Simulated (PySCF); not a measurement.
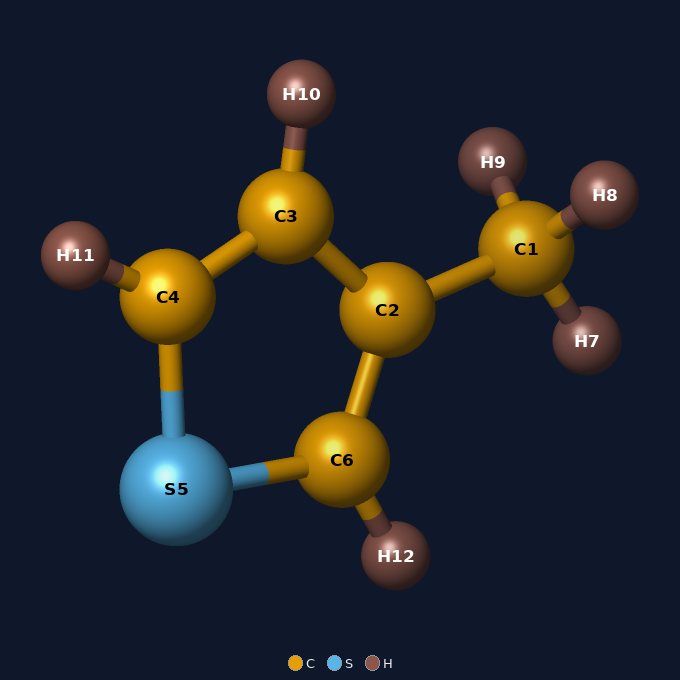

Computed geometry: GFN2-xTB optimisation. No frequency run is at hand to confirm it as a minimum. Properties computed with delta-SCF UKS SCAN, pcX-2 on the ionised atom, pcseg-1 elsewhere, spin-free X2C (PySCF 2.14.0).

Give the core-electron binding energies (to vacuum; p and d levels without spin–orbit splitting) of C1 1s, C2 1s, C3 1s, C4 1s, S5 1s, S5 2p, C6 1s.

```
atom  level  binding energy (eV)
  C1     1s                290.8
  C2     1s                290.3
  C3     1s                290.1
  C4     1s                290.5
  S5     1s               2477.7
  S5     2p                170.2
  C6     1s                290.3
```

Cost: the PySCF run behind this (12 atoms in its input) took 45 s of wall time on one thread (processor not recorded).
